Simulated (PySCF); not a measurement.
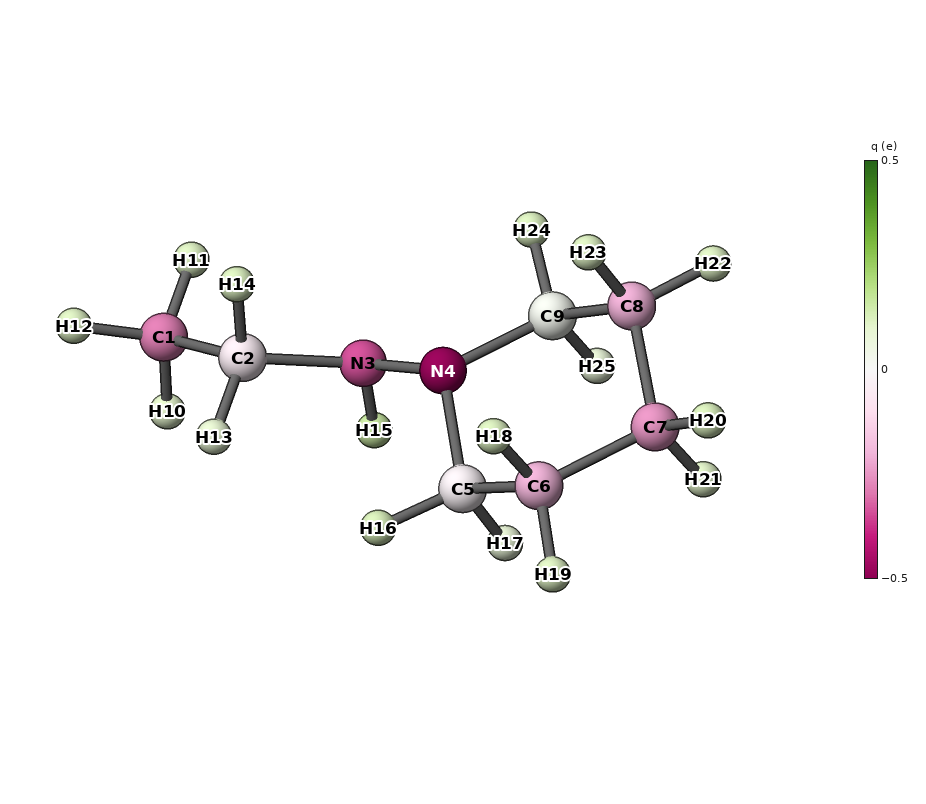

Atoms are coloured by their Mulliken charges. Computed geometry: GFN2-xTB optimisation. No frequency run is at hand to confirm it as a minimum. Properties computed with PBE0/pcSseg-1, gas phase (PySCF 2.14.0).

Q: Which atom carries the highest charge (most positive or least negative)?

A: H15 (0.16 e).

Q: And the lowest?

A: N4 (−0.47 e).

List the Mulliken charges.

| atom | value (e) |
| --- | --- |
| C1 | −0.28 |
| C2 | −0.04 |
| N3 | −0.34 |
| N4 | −0.47 |
| C5 | −0.03 |
| C6 | −0.20 |
| C7 | −0.25 |
| C8 | −0.20 |
| C9 | 0.02 |
| H10 | 0.10 |
| H11 | 0.12 |
| H12 | 0.11 |
| H13 | 0.09 |
| H14 | 0.12 |
| H15 | 0.16 |
| H16 | 0.13 |
| H17 | 0.08 |
| H18 | 0.12 |
| H19 | 0.12 |
| H20 | 0.12 |
| H21 | 0.11 |
| H22 | 0.12 |
| H23 | 0.12 |
| H24 | 0.12 |
| H25 | 0.07 |

Mulliken values depend strongly on the basis set and can even reverse the polarity of a bond.

Time and hardware: the PBE0/pcSseg-1 NMR shielding run behind this (25 atoms in its input) took 2.4 min (wall time) on one thread (processor not recorded).
